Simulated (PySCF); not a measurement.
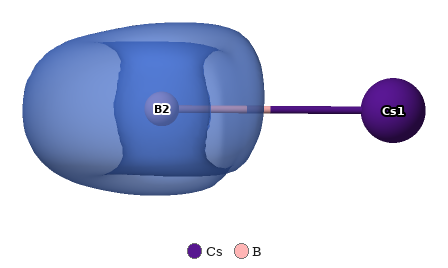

Figure. CsB (triplet). Isosurface of the ELF at 0.8 (blue), seen from one side. Only the valence region is drawn (cores and ρ < 0.01 e/Å³ removed).

Core potentials replace the inner electrons of Cs.

These are results of PBE0/def2-SVPD, non-relativistic Hamiltonian with scalar-relativistic core potentials where named, at a bond length of 3.185 Å (PySCF 2.14.0), not measurements.

Identify the bonds, lone pairs and shells in this picture.

At this value the surface marks out one region wrapped around B (its valence shell).

Values along some short contacts:
Cs–B (3.18 Å): the ELF peaks at about 0.95 in the valence shell of B, 0.9 Å from its nucleus, and drops to about 0.15 between the two atoms.
